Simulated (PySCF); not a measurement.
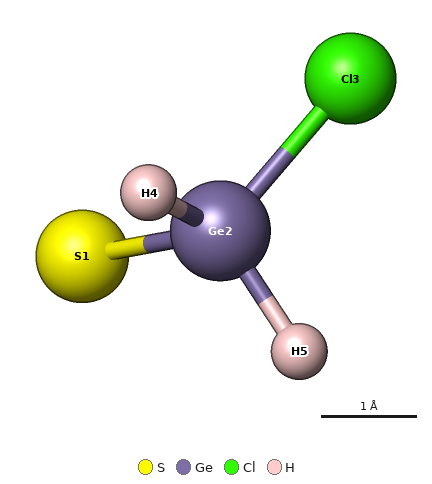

The structure as given in the input (ball-and-stick view, seen at a tilt; atoms are numbered from 1 in the order of the input). Sticks mark near contacts. Bond lengths as drawn: Cl–Ge 2.16 Å, Ge–H 1.52 Å and Ge–S 2.20 Å.

**GeH₂SCl: frequency calculation**

- system: GeH₂SCl, multiplicity 2, SMILES [S][GeH2][Cl]
- method: HF/6-31G*, UHF, dispersion D3(BJ) (PySCF 2.14.0)

The geometry was optimised with HF/6-31G* symmetrised. Figures and captions count atoms from 1; the log counts them from 0 in places.

The input (job.py)
```python
from pyscf import gto, scf, symm
from pyscf.hessian import thermo

mol = gto.M(
    atom='mol.xyz',
    max_memory=1860,
    charge=0,
    basis='6-31g*',
    spin=1,
    cart=True,
    verbose=3,
)

myscf = scf.UHF(mol)
myscf.disp = 'd3bj'
myscf.kernel()
if not myscf.converged:
    myscf = myscf.newton().run(myscf.mo_coeff, myscf.mo_occ)

e_tot = myscf.e_tot
print(f'total energy: {e_tot:.8f} hartree')
hess = myscf.Hessian().kernel()
modes = thermo.harmonic_analysis(mol, hess)
thermo.dump_normal_mode(mol, modes)
symm.geom.TOLERANCE = 1e-3  # for the symmetry number
th = thermo.thermo(myscf, modes['freq_au'], 298.15, 101325)
thermo.dump_thermo(mol, th)
```

File mol.xyz
```
5
ClGeH2S
S      1.026436    -0.076055     1.677304
Ge     0.137009    -0.472849    -0.300231
Cl    -1.225336     1.101333    -0.857557
H      1.250698    -0.484761    -1.339575
H     -0.678422    -1.756541    -0.219108
```

Run on 1 thread of Arm Neoverse V2, 24 GiB of memory available, shared host.

Launched with:
```bash
OMP_NUM_THREADS=1 python job.py
```

Output
```
WARN: HOMO -0.285296230137009 >= LUMO -0.285296230137009

converged SCF energy = -2933.31597385354  <S^2> = 0.75773949  2S+1 = 2.0077246
total energy: -2933.31597385 hartree

WARN: DFTD3 does not support analytical Hessian, using finite difference

WARN: Mole.unit (angstrom) is changed to Bohr

Mode                                 0                   1                   2
Irrep
Freq [cm^-1]                      152.7127            431.6145            443.4248
Reduced mass [au]                  31.0096             34.7488              1.1160
Force const [Dyne/A]                0.4261              3.8140              0.1293
Char temp [K]                     219.7195            620.9971            637.9895
Normal mode                   x     y     z       x     y     z       x     y     z
       0   S                -0.07  0.08 -0.02   -0.04 -0.02 -0.10    0.02  0.01 -0.01
       1  Ge                 0.01 -0.05 -0.03   -0.01  0.05  0.03   -0.02 -0.01  0.01
       2  Cl                 0.04  0.02  0.09    0.07 -0.08  0.03    0.01  0.01 -0.01
       3   H                 0.01 -0.04 -0.04   -0.00  0.01  0.04    0.31  0.47  0.35
       4   H                 0.01 -0.04 -0.04    0.02  0.02  0.02    0.16 -0.16 -0.63
Mode                                 3                   4                   5
Irrep
Freq [cm^-1]                      455.7430            635.2968            826.3148
Reduced mass [au]                  40.4422              1.0396              1.0387
Force const [Dyne/A]                4.9491              0.2472              0.4178
Char temp [K]                     655.7126            914.0507           1188.8830
Normal mode                   x     y     z       x     y     z       x     y     z
       0   S                 0.04  0.02  0.09   -0.00 -0.00  0.00   -0.00  0.01  0.01
       1  Ge                -0.05  0.02 -0.05   -0.01 -0.01  0.01    0.01 -0.00  0.01
       2  Cl                 0.06 -0.06  0.02    0.02  0.01 -0.01    0.01 -0.01 -0.00
       3   H                -0.01 -0.00 -0.02   -0.35  0.47 -0.36   -0.45  0.22 -0.48
       4   H                -0.01 -0.00 -0.02    0.55 -0.35  0.25   -0.42  0.24 -0.49
Mode                                 6                   7                   8
Irrep
Freq [cm^-1]                      911.1745           2290.7491           2301.8339
Reduced mass [au]                   1.0241              1.0151              1.0267
Force const [Dyne/A]                0.5010              3.1386              3.2051
Char temp [K]                    1310.9772           3295.8779           3311.8265
Normal mode                   x     y     z       x     y     z       x     y     z
       0   S                -0.00 -0.00 -0.00    0.00  0.00  0.00   -0.00 -0.00  0.00
       1  Ge                 0.00 -0.01 -0.01   -0.00  0.01  0.01   -0.01 -0.01  0.01
       2  Cl                 0.00 -0.00  0.00   -0.00  0.00 -0.00   -0.00 -0.00  0.00
       3   H                 0.15  0.66  0.17    0.56  0.01 -0.52    0.45 -0.01 -0.43
       4   H                -0.40  0.30  0.49   -0.35 -0.53  0.05    0.41  0.64 -0.03
temperature 298.1500 [K]
pressure 101325.00 [Pa]
Rotational constants [GHz] 8.31121 2.29338 1.84093
Symmetry number 1
Zero-point energy (ZPE) 0.01925 [Eh]   50535.429 [J/mol]
                           tot       elec      trans        rot        vib
Entropy [J/mol/K]       311.969      5.763    170.567    111.371     24.267
Cv [J/mol/K]             58.764      0.000     12.472     12.472     33.821
Cp [J/mol/K]             67.079      0.000     20.786     12.472     33.821
Internal energy [J/mol]                      3718.434   3718.434  55029.434
Internal energy [Eh]   -2933.29218  -2933.31597
Enthalpy [J/mol]                             6197.391   3718.434  55029.434
Enthalpy [Eh]          -2933.29124
Gibbs free energy [J/mol]                  -44657.176 -29486.881  47794.098
Gibbs free energy [Eh] -2933.32666
```

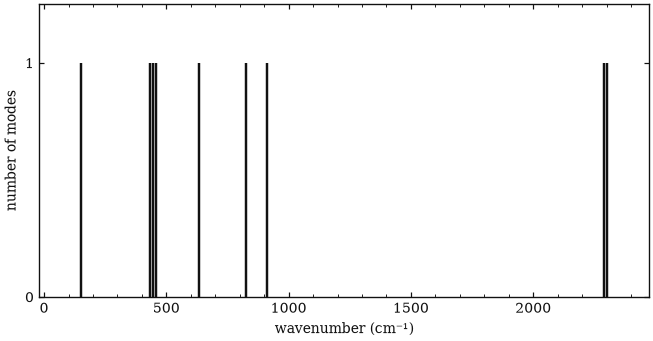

Harmonic vibrational wavenumbers from the force constants; neighbouring modes closer than 10 cm⁻¹ are counted in one stick. 9 modes from 153 to 2302 cm⁻¹, none imaginary.

Key numbers

| quantity | value |
| --- | --- |
| outcome | converged |
| total energy | −2933.315974 hartree |
| dispersion energy | −0.036745 hartree |
| basis functions | 77 |
| ⟨S²⟩ | 0.758 |
| zero-point energy | 0.019248 hartree |
| dipole moment | 2.26 D |
| wavenumbers, lowest and highest | 153 and 2302 cm⁻¹ |
| wall time | 72 s |
| peak memory | 0.17 GiB |
